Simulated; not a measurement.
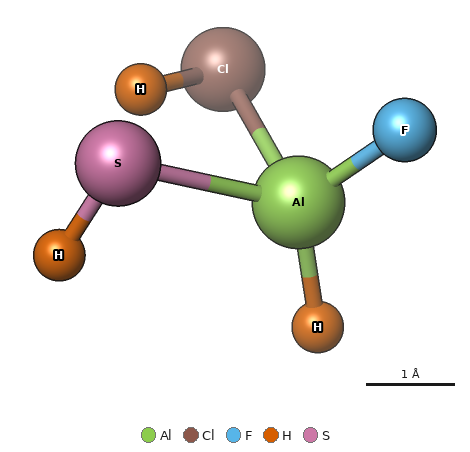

Fig. 1: The input geometry (ball-and-stick view, seen at a tilt). Sticks mark near contacts.

**Run report: AlH3SClF, molecular dynamics (part 1 of 5)**

AlH3SClF, computed with RHF/def2-SVP.

It belongs to a series of runs on one base structure; here: dynamics from the highest image of the converged band.

The program's output
```
Engine: dft, aarch64-unknown-linux-gnu
Functional definition: HF
  exchange = exact_x
  correlation = 0
817 factors; integrals over basis functions are off by at most 3.5e-4 eV
mean field evaluation 1: about -32646.4073 eV, gradient 3.1e1 eV
mean field evaluation 2: about -32646.4476 eV, gradient 3.1e1 eV
mean field evaluation 4: about -32648.6535 eV, gradient 2.1e0 eV
mean field evaluation 8: about -32648.6809 eV, gradient 1.4e-4 eV
mean field -32648.68092374 eV, -1199.8168938767 hartree, gradient 2.6e-5 eV, S^2 0.000000; 0 other end points of the search recorded, 0 dependent functions left out
the calculation of the forces begins
reference -32648.68092374 eV, -1199.8168938767 hartree; 29, 29 occupied and 54, 54 virtual orbitals, 817 factors
md step     0: t =     0.00 fs  T =   300.0 K  F+E_penalty+E_count = -32648.68092374 eV  E_kin = 0.193890 eV  conserved = -32648.48703374 eV  (35 SCF iters)
these checks for a lower state are left out or cut short: starts, cluster_reference, orbital_swaps, neighbouring_geometries, increment
817 factors; integrals over basis functions are off by at most 3.5e-4 eV
mean field evaluation 16: about -32648.6797 eV, gradient 4.1e-3 eV
mean field -32648.67966867 eV, -1199.8168477537 hartree, gradient 5.0e-5 eV, S^2 0.000000; 0 other end points of the search recorded, 0 dependent functions left out
the calculation of the forces begins
reference -32648.67966867 eV, -1199.8168477537 hartree; 29, 29 occupied and 54, 54 virtual orbitals, 817 factors
md step     1: t =     0.50 fs  T =   298.1 K  F+E_penalty+E_count = -32648.67966867 eV  E_kin = 0.192638 eV  conserved = -32648.48703072 eV  (35 SCF iters)
[... from here on the SCF iterations and repeated set-up lines of each step are left out, up to the last step ...]
md step     2: t =     1.00 fs  T =   292.9 K  F+E_penalty+E_count = -32648.67630518 eV  E_kin = 0.189292 eV  conserved = -32648.48701362 eV  (34 SCF iters)
md step     3: t =     1.50 fs  T =   284.9 K  F+E_penalty+E_count = -32648.67112540 eV  E_kin = 0.184140 eV  conserved = -32648.48698514 eV  (34 SCF iters)
md step     4: t =     2.00 fs  T =   274.9 K  F+E_penalty+E_count = -32648.66460107 eV  E_kin = 0.177652 eV  conserved = -32648.48694910 eV  (35 SCF iters)
md step     5: t =     2.50 fs  T =   263.7 K  F+E_penalty+E_count = -32648.65732463 eV  E_kin = 0.170415 eV  conserved = -32648.48690935 eV  (34 SCF iters)
md step     6: t =     3.00 fs  T =   252.3 K  F+E_penalty+E_count = -32648.64994730 eV  E_kin = 0.163078 eV  conserved = -32648.48686910 eV  (34 SCF iters)
md step     7: t =     3.50 fs  T =   241.8 K  F+E_penalty+E_count = -32648.64312642 eV  E_kin = 0.156296 eV  conserved = -32648.48683049 eV  (34 SCF iters)
md step     8: t =     4.00 fs  T =   233.2 K  F+E_penalty+E_count = -32648.63749154 eV  E_kin = 0.150697 eV  conserved = -32648.48679424 eV  (34 SCF iters)
md step     9: t =     4.50 fs  T =   227.3 K  F+E_penalty+E_count = -32648.63363449 eV  E_kin = 0.146875 eV  conserved = -32648.48675966 eV  (35 SCF iters)
md step    10: t =     5.00 fs  T =   225.0 K  F+E_penalty+E_count = -32648.63212352 eV  E_kin = 0.145399 eV  conserved = -32648.48672438 eV  (34 SCF iters)
md step    11: t =     5.50 fs  T =   227.2 K  F+E_penalty+E_count = -32648.63353885 eV  E_kin = 0.146853 eV  conserved = -32648.48668625 eV  (34 SCF iters)
md step    12: t =     6.00 fs  T =   235.0 K  F+E_penalty+E_count = -32648.63851448 eV  E_kin = 0.151871 eV  conserved = -32648.48664318 eV  (34 SCF iters)
md step    13: t =     6.50 fs  T =   249.4 K  F+E_penalty+E_count = -32648.64777364 eV  E_kin = 0.161178 eV  conserved = -32648.48659593 eV  (34 SCF iters)
md step    14: t =     7.00 fs  T =   271.7 K  F+E_penalty+E_count = -32648.66212900 eV  E_kin = 0.175580 eV  conserved = -32648.48654935 eV  (34 SCF iters)
md step    15: t =     7.50 fs  T =   303.1 K  F+E_penalty+E_count = -32648.68242036 eV  E_kin = 0.195905 eV  conserved = -32648.48651570 eV  (34 SCF iters)
md step    16: t =     8.00 fs  T =   344.8 K  F+E_penalty+E_count = -32648.70935104 eV  E_kin = 0.222835 eV  conserved = -32648.48651567 eV  (34 SCF iters)
md step    17: t =     8.50 fs  T =   397.1 K  F+E_penalty+E_count = -32648.74319672 eV  E_kin = 0.256616 eV  conserved = -32648.48658035 eV  (33 SCF iters)
md step    18: t =     9.00 fs  T =   459.0 K  F+E_penalty+E_count = -32648.78337293 eV  E_kin = 0.296626 eV  conserved = -32648.48674709 eV  (32 SCF iters)
md step    19: t =     9.50 fs  T =   527.4 K  F+E_penalty+E_count = -32648.82791983 eV  E_kin = 0.340870 eV  conserved = -32648.48704961 eV  (32 SCF iters)
md step    20: t =    10.00 fs  T =   596.6 K  F+E_penalty+E_count = -32648.87307567 eV  E_kin = 0.385585 eV  conserved = -32648.48749114 eV  (34 SCF iters)
md step    21: t =    10.50 fs  T =   658.1 K  F+E_penalty+E_count = -32648.91331183 eV  E_kin = 0.425304 eV  conserved = -32648.48800737 eV  (32 SCF iters)
md step    22: t =    11.00 fs  T =   702.4 K  F+E_penalty+E_count = -32648.94236226 eV  E_kin = 0.453930 eV  conserved = -32648.48843268 eV  (31 SCF iters)
md step    23: t =    11.50 fs  T =   722.8 K  F+E_penalty+E_count = -32648.95567926 eV  E_kin = 0.467164 eV  conserved = -32648.48851574 eV  (32 SCF iters)
md step    24: t =    12.00 fs  T =   720.9 K  F+E_penalty+E_count = -32648.95397637 eV  E_kin = 0.465933 eV  conserved = -32648.48804288 eV  (32 SCF iters)
md step    25: t =    12.50 fs  T =   710.1 K  F+E_penalty+E_count = -32648.94597779 eV  E_kin = 0.458912 eV  conserved = -32648.48706557 eV  (31 SCF iters)
md step    26: t =    13.00 fs  T =   713.5 K  F+E_penalty+E_count = -32648.94720023 eV  E_kin = 0.461151 eV  conserved = -32648.48604967 eV  (32 SCF iters)
md step    27: t =    13.50 fs  T =   753.9 K  F+E_penalty+E_count = -32648.97294773 eV  E_kin = 0.487274 eV  conserved = -32648.48567348 eV  (33 SCF iters)
md step    28: t =    14.00 fs  T =   839.2 K  F+E_penalty+E_count = -32649.02865698 eV  E_kin = 0.542363 eV  conserved = -32648.48629432 eV  (33 SCF iters)
md step    29: t =    14.50 fs  T =   955.2 K  F+E_penalty+E_count = -32649.10498578 eV  E_kin = 0.617375 eV  conserved = -32648.48761030 eV  (33 SCF iters)
md step    30: t =    15.00 fs  T =  1072.7 K  F+E_penalty+E_count = -32649.18219266 eV  E_kin = 0.693273 eV  conserved = -32648.48891955 eV  (32 SCF iters)
md step    31: t =    15.50 fs  T =  1161.4 K  F+E_penalty+E_count = -32649.24025741 eV  E_kin = 0.750590 eV  conserved = -32648.48966714 eV  (32 SCF iters)
md step    32: t =    16.00 fs  T =  1202.9 K  F+E_penalty+E_count = -32649.26717234 eV  E_kin = 0.777455 eV  conserved = -32648.48971762 eV  (32 SCF iters)
md step    33: t =    16.50 fs  T =  1194.6 K  F+E_penalty+E_count = -32649.26133700 eV  E_kin = 0.772088 eV  conserved = -32648.48924900 eV  (33 SCF iters)
md step    34: t =    17.00 fs  T =  1146.1 K  F+E_penalty+E_count = -32649.22928073 eV  E_kin = 0.740723 eV  conserved = -32648.48855801 eV  (34 SCF iters)
md step    35: t =    17.50 fs  T =  1073.6 K  F+E_penalty+E_count = -32649.18166221 eV  E_kin = 0.693864 eV  conserved = -32648.48779788 eV  (33 SCF iters)
md step    36: t =    18.00 fs  T =   995.0 K  F+E_penalty+E_count = -32649.13016702 eV  E_kin = 0.643043 eV  conserved = -32648.48712426 eV  (33 SCF iters)
md step    37: t =    18.50 fs  T =   926.4 K  F+E_penalty+E_count = -32649.08534981 eV  E_kin = 0.598757 eV  conserved = -32648.48659328 eV  (34 SCF iters)
md step    38: t =    19.00 fs  T =   881.1 K  F+E_penalty+E_count = -32649.05566310 eV  E_kin = 0.569439 eV  conserved = -32648.48622403 eV  (33 SCF iters)
md step    39: t =    19.50 fs  T =   868.1 K  F+E_penalty+E_count = -32649.04705821 eV  E_kin = 0.561037 eV  conserved = -32648.48602093 eV  (34 SCF iters)
md step    40: t =    20.00 fs  T =   892.5 K  F+E_penalty+E_count = -32649.06283402 eV  E_kin = 0.576844 eV  conserved = -32648.48599028 eV  (34 SCF iters)
md step    41: t =    20.50 fs  T =   955.2 K  F+E_penalty+E_count = -32649.10350812 eV  E_kin = 0.617360 eV  conserved = -32648.48614840 eV  (34 SCF iters)
md step    42: t =    21.00 fs  T =  1052.3 K  F+E_penalty+E_count = -32649.16659900 eV  E_kin = 0.680091 eV  conserved = -32648.48650785 eV  (35 SCF iters)
md step    43: t =    21.50 fs  T =  1174.8 K  F+E_penalty+E_count = -32649.24638942 eV  E_kin = 0.759300 eV  conserved = -32648.48708901 eV  (34 SCF iters)
md step    44: t =    22.00 fs  T =  1308.8 K  F+E_penalty+E_count = -32649.33375813 eV  E_kin = 0.845875 eV  conserved = -32648.48788269 eV  (34 SCF iters)
md step    45: t =    22.50 fs  T =  1435.4 K  F+E_penalty+E_count = -32649.41648465 eV  E_kin = 0.927670 eV  conserved = -32648.48881512 eV  (34 SCF iters)
md step    46: t =    23.00 fs  T =  1533.2 K  F+E_penalty+E_count = -32649.48058963 eV  E_kin = 0.990893 eV  conserved = -32648.48969677 eV  (33 SCF iters)
md step    47: t =    23.50 fs  T =  1583.2 K  F+E_penalty+E_count = -32649.51342004 eV  E_kin = 1.023225 eV  conserved = -32648.49019472 eV  (33 SCF iters)
md step    48: t =    24.00 fs  T =  1576.4 K  F+E_penalty+E_count = -32649.50873361 eV  E_kin = 1.018824 eV  conserved = -32648.48990969 eV  (33 SCF iters)
md step    49: t =    24.50 fs  T =  1522.1 K  F+E_penalty+E_count = -32649.47238909 eV  E_kin = 0.983740 eV  conserved = -32648.48864918 eV  (33 SCF iters)
md step    50: t =    25.00 fs  T =  1450.9 K  F+E_penalty+E_count = -32649.42454851 eV  E_kin = 0.937747 eV  conserved = -32648.48680158 eV  (33 SCF iters)
md step    51: t =    25.50 fs  T =  1404.9 K  F+E_penalty+E_count = -32649.39332777 eV  E_kin = 0.907956 eV  conserved = -32648.48537173 eV  (33 SCF iters)
md step    52: t =    26.00 fs  T =  1415.3 K  F+E_penalty+E_count = -32649.40000302 eV  E_kin = 0.914693 eV  conserved = -32648.48531025 eV  (33 SCF iters)
md step    53: t =    26.50 fs  T =  1483.6 K  F+E_penalty+E_count = -32649.44548911 eV  E_kin = 0.958850 eV  conserved = -32648.48663905 eV  (33 SCF iters)
md step    54: t =    27.00 fs  T =  1580.6 K  F+E_penalty+E_count = -32649.50999701 eV  E_kin = 1.021561 eV  conserved = -32648.48843614 eV  (33 SCF iters)
md step    55: t =    27.50 fs  T =  1665.5 K  F+E_penalty+E_count = -32649.56610881 eV  E_kin = 1.076415 eV  conserved = -32648.48969404 eV  (33 SCF iters)
md step    56: t =    28.00 fs  T =  1707.5 K  F+E_penalty+E_count = -32649.59359269 eV  E_kin = 1.103585 eV  conserved = -32648.49000741 eV  (33 SCF iters)
md step    57: t =    28.50 fs  T =  1696.6 K  F+E_penalty+E_count = -32649.58603867 eV  E_kin = 1.096487 eV  conserved = -32648.48955134 eV  (33 SCF iters)
md step    58: t =    29.00 fs  T =  1640.5 K  F+E_penalty+E_count = -32649.54895043 eV  E_kin = 1.060236 eV  conserved = -32648.48871439 eV  (33 SCF iters)
md step    59: t =    29.50 fs  T =  1557.2 K  F+E_penalty+E_count = -32649.49424582 eV  E_kin = 1.006424 eV  conserved = -32648.48782197 eV  (33 SCF iters)
md step    60: t =    30.00 fs  T =  1467.2 K  F+E_penalty+E_count = -32649.43531833 eV  E_kin = 0.948231 eV  conserved = -32648.48708737 eV  (32 SCF iters)
md step    61: t =    30.50 fs  T =  1388.5 K  F+E_penalty+E_count = -32649.38390529 eV  E_kin = 0.897383 eV  conserved = -32648.48652271 eV  (32 SCF iters)
md step    62: t =    31.00 fs  T =  1335.0 K  F+E_penalty+E_count = -32649.34894868 eV  E_kin = 0.862779 eV  conserved = -32648.48616925 eV  (36 SCF iters)
md step    63: t =    31.50 fs  T =  1315.3 K  F+E_penalty+E_count = -32649.33612213 eV  E_kin = 0.850103 eV  conserved = -32648.48601868 eV  (25 SCF iters)
md step    64: t =    32.00 fs  T =  1333.4 K  F+E_penalty+E_count = -32649.34786247 eV  E_kin = 0.861794 eV  conserved = -32648.48606877 eV  (26 SCF iters)
md step    65: t =    32.50 fs  T =  1388.0 K  F+E_penalty+E_count = -32649.38336696 eV  E_kin = 0.897038 eV  conserved = -32648.48632872 eV  (27 SCF iters)
md step    66: t =    33.00 fs  T =  1472.5 K  F+E_penalty+E_count = -32649.43847099 eV  E_kin = 0.951655 eV  conserved = -32648.48681643 eV  (33 SCF iters)
md step    67: t =    33.50 fs  T =  1575.0 K  F+E_penalty+E_count = -32649.50546827 eV  E_kin = 1.017927 eV  conserved = -32648.48754133 eV  (33 SCF iters)
md step    68: t =    34.00 fs  T =  1678.3 K  F+E_penalty+E_count = -32649.57314759 eV  E_kin = 1.084678 eV  conserved = -32648.48846971 eV  (33 SCF iters)
md step    69: t =    34.50 fs  T =  1761.0 K  F+E_penalty+E_count = -32649.62757245 eV  E_kin = 1.138111 eV  conserved = -32648.48946188 eV  (33 SCF iters)
md step    70: t =    35.00 fs  T =  1801.3 K  F+E_penalty+E_count = -32649.65444313 eV  E_kin = 1.164196 eV  conserved = -32648.49024669 eV  (32 SCF iters)
md step    71: t =    35.50 fs  T =  1784.4 K  F+E_penalty+E_count = -32649.64364483 eV  E_kin = 1.153263 eV  conserved = -32648.49038148 eV  (31 SCF iters)
md step    72: t =    36.00 fs  T =  1711.7 K  F+E_penalty+E_count = -32649.59574004 eV  E_kin = 1.106262 eV  conserved = -32648.48947839 eV  (31 SCF iters)
md step    73: t =    36.50 fs  T =  1608.4 K  F+E_penalty+E_count = -32649.52711711 eV  E_kin = 1.039501 eV  conserved = -32648.48761579 eV  (30 SCF iters)
md step    74: t =    37.00 fs  T =  1519.6 K  F+E_penalty+E_count = -32649.46779547 eV  E_kin = 0.982132 eV  conserved = -32648.48566356 eV  (33 SCF iters)
md step    75: t =    37.50 fs  T =  1490.0 K  F+E_penalty+E_count = -32649.44791100 eV  E_kin = 0.963019 eV  conserved = -32648.48489177 eV  (33 SCF iters)
md step    76: t =    38.00 fs  T =  1536.9 K  F+E_penalty+E_count = -32649.47917551 eV  E_kin = 0.993293 eV  conserved = -32648.48588215 eV  (33 SCF iters)
md step    77: t =    38.50 fs  T =  1638.0 K  F+E_penalty+E_count = -32649.54657408 eV  E_kin = 1.058637 eV  conserved = -32648.48793682 eV  (31 SCF iters)
md step    78: t =    39.00 fs  T =  1746.2 K  F+E_penalty+E_count = -32649.61831651 eV  E_kin = 1.128540 eV  conserved = -32648.48977643 eV  (31 SCF iters)
md step    79: t =    39.50 fs  T =  1816.5 K  F+E_penalty+E_count = -32649.66457590 eV  E_kin = 1.173973 eV  conserved = -32648.49060244 eV  (31 SCF iters)
md step    80: t =    40.00 fs  T =  1825.2 K  F+E_penalty+E_count = -32649.67003833 eV  E_kin = 1.179639 eV  conserved = -32648.49039942 eV  (31 SCF iters)
md step    81: t =    40.50 fs  T =  1772.5 K  F+E_penalty+E_count = -32649.63515483 eV  E_kin = 1.145579 eV  conserved = -32648.48957553 eV  (31 SCF iters)
md step    82: t =    41.00 fs  T =  1674.3 K  F+E_penalty+E_count = -32649.57063826 eV  E_kin = 1.082082 eV  conserved = -32648.48855585 eV  (32 SCF iters)
md step    83: t =    41.50 fs  T =  1552.7 K  F+E_penalty+E_count = -32649.49111274 eV  E_kin = 1.003502 eV  conserved = -32648.48761081 eV  (33 SCF iters)
md step    84: t =    42.00 fs  T =  1429.5 K  F+E_penalty+E_count = -32649.41075709 eV  E_kin = 0.923896 eV  conserved = -32648.48686084 eV  (33 SCF iters)
md step    85: t =    42.50 fs  T =  1322.6 K  F+E_penalty+E_count = -32649.34115205 eV  E_kin = 0.854815 eV  conserved = -32648.48633661 eV  (33 SCF iters)
md step    86: t =    43.00 fs  T =  1244.8 K  F+E_penalty+E_count = -32649.29055614 eV  E_kin = 0.804525 eV  conserved = -32648.48603087 eV  (35 SCF iters)
md step    87: t =    43.50 fs  T =  1203.6 K  F+E_penalty+E_count = -32649.26383942 eV  E_kin = 0.777907 eV  conserved = -32648.48593200 eV  (26 SCF iters)
md step    88: t =    44.00 fs  T =  1201.5 K  F+E_penalty+E_count = -32649.26257623 eV  E_kin = 0.776539 eV  conserved = -32648.48603696 eV  (26 SCF iters)
md step    89: t =    44.50 fs  T =  1235.8 K  F+E_penalty+E_count = -32649.28507237 eV  E_kin = 0.798719 eV  conserved = -32648.48635332 eV  (33 SCF iters)
md step    90: t =    45.00 fs  T =  1298.8 K  F+E_penalty+E_count = -32649.32629322 eV  E_kin = 0.839402 eV  conserved = -32648.48689113 eV  (33 SCF iters)
md step    91: t =    45.50 fs  T =  1377.4 K  F+E_penalty+E_count = -32649.37783007 eV  E_kin = 0.890189 eV  conserved = -32648.48764070 eV  (33 SCF iters)
md step    92: t =    46.00 fs  T =  1454.0 K  F+E_penalty+E_count = -32649.42821917 eV  E_kin = 0.939716 eV  conserved = -32648.48850288 eV  (33 SCF iters)
md step    93: t =    46.50 fs  T =  1508.6 K  F+E_penalty+E_count = -32649.46438074 eV  E_kin = 0.975025 eV  conserved = -32648.48935602 eV  (33 SCF iters)
md step    94: t =    47.00 fs  T =  1523.5 K  F+E_penalty+E_count = -32649.47446534 eV  E_kin = 0.984624 eV  conserved = -32648.48984153 eV  (32 SCF iters)
md step    95: t =    47.50 fs  T =  1490.8 K  F+E_penalty+E_count = -32649.45303805 eV  E_kin = 0.963485 eV  conserved = -32648.48955311 eV  (33 SCF iters)
md step    96: t =    48.00 fs  T =  1421.2 K  F+E_penalty+E_count = -32649.40683094 eV  E_kin = 0.918550 eV  conserved = -32648.48828077 eV  (33 SCF iters)
md step    97: t =    48.50 fs  T =  1347.2 K  F+E_penalty+E_count = -32649.35705888 eV  E_kin = 0.870682 eV  conserved = -32648.48637670 eV  (32 SCF iters)
md step    98: t =    49.00 fs  T =  1312.2 K  F+E_penalty+E_count = -32649.33304110 eV  E_kin = 0.848100 eV  conserved = -32648.48494118 eV  (33 SCF iters)
md step    99: t =    49.50 fs  T =  1348.4 K  F+E_penalty+E_count = -32649.35645563 eV  E_kin = 0.871494 eV  conserved = -32648.48496177 eV  (32 SCF iters)
md step   100: t =    50.00 fs  T =  1455.1 K  F+E_penalty+E_count = -32649.42691871 eV  E_kin = 0.940440 eV  conserved = -32648.48647834 eV  (33 SCF iters)
md step   101: t =    50.50 fs  T =  1598.3 K  F+E_penalty+E_count = -32649.52145821 eV  E_kin = 1.032957 eV  conserved = -32648.48850125 eV  (32 SCF iters)
md step   102: t =    51.00 fs  T =  1731.1 K  F+E_penalty+E_count = -32649.60871545 eV  E_kin = 1.118782 eV  conserved = -32648.48993331 eV  (32 SCF iters)
md step   103: t =    51.50 fs  T =  1817.9 K  F+E_penalty+E_count = -32649.66522035 eV  E_kin = 1.174891 eV  conserved = -32648.49032950 eV  (33 SCF iters)
md step   104: t =    52.00 fs  T =  1845.7 K  F+E_penalty+E_count = -32649.68274787 eV  E_kin = 1.192869 eV  conserved = -32648.48987916 eV  (33 SCF iters)
md step   105: t =    52.50 fs  T =  1821.5 K  F+E_penalty+E_count = -32649.66627135 eV  E_kin = 1.177266 eV  conserved = -32648.48900584 eV  (33 SCF iters)
md step   106: t =    53.00 fs  T =  1763.7 K  F+E_penalty+E_count = -32649.62795257 eV  E_kin = 1.139888 eV  conserved = -32648.48806440 eV  (33 SCF iters)
md step   107: t =    53.50 fs  T =  1693.4 K  F+E_penalty+E_count = -32649.58170679 eV  E_kin = 1.094452 eV  conserved = -32648.48725505 eV  (33 SCF iters)
md step   108: t =    54.00 fs  T =  1629.7 K  F+E_penalty+E_count = -32649.53990649 eV  E_kin = 1.053252 eV  conserved = -32648.48665477 eV  (35 SCF iters)
md step   109: t =    54.50 fs  T =  1587.0 K  F+E_penalty+E_count = -32649.51194605 eV  E_kin = 1.025673 eV  conserved = -32648.48627309 eV  (33 SCF iters)
md step   110: t =    55.00 fs  T =  1574.8 K  F+E_penalty+E_count = -32649.50388905 eV  E_kin = 1.017792 eV  conserved = -32648.48609701 eV  (27 SCF iters)
md step   111: t =    55.50 fs  T =  1597.4 K  F+E_penalty+E_count = -32649.51855515 eV  E_kin = 1.032429 eV  conserved = -32648.48612657 eV  (26 SCF iters)
md step   112: t =    56.00 fs  T =  1654.4 K  F+E_penalty+E_count = -32649.55559385 eV  E_kin = 1.069255 eV  conserved = -32648.48633927 eV  (27 SCF iters)
md step   113: t =    56.50 fs  T =  1740.4 K  F+E_penalty+E_count = -32649.61155109 eV  E_kin = 1.124792 eV  conserved = -32648.48675947 eV  (33 SCF iters)
md step   114: t =    57.00 fs  T =  1844.8 K  F+E_penalty+E_count = -32649.67970293 eV  E_kin = 1.192304 eV  conserved = -32648.48739917 eV  (33 SCF iters)
md step   115: t =    57.50 fs  T =  1952.3 K  F+E_penalty+E_count = -32649.75002495 eV  E_kin = 1.261781 eV  conserved = -32648.48824382 eV  (33 SCF iters)
md step   116: t =    58.00 fs  T =  2043.1 K  F+E_penalty+E_count = -32649.80964496 eV  E_kin = 1.320452 eV  conserved = -32648.48919247 eV  (32 SCF iters)
md step   117: t =    58.50 fs  T =  2095.8 K  F+E_penalty+E_count = -32649.84457484 eV  E_kin = 1.354539 eV  conserved = -32648.49003548 eV  (32 SCF iters)
md step   118: t =    59.00 fs  T =  2093.5 K  F+E_penalty+E_count = -32649.84340758 eV  E_kin = 1.353037 eV  conserved = -32648.49037080 eV  (33 SCF iters)
md step   119: t =    59.50 fs  T =  2032.4 K  F+E_penalty+E_count = -32649.80332273 eV  E_kin = 1.313561 eV  conserved = -32648.48976178 eV  (32 SCF iters)
md step   120: t =    60.00 fs  T =  1931.1 K  F+E_penalty+E_count = -32649.73615429 eV  E_kin = 1.248064 eV  conserved = -32648.48809013 eV  (32 SCF iters)
```

The run behind this (7 atoms in its input) took 3.5 min of wall time on one thread of Arm Neoverse V2, with a peak memory of 0.15 GiB. Command: `dft run input.yaml --threads 1 --pin off --max-ram 2048MiB --backend cpu --events-out ev --progress --plain --runs-dir out`. The host was shared, so the time is rough. The program was a development build.
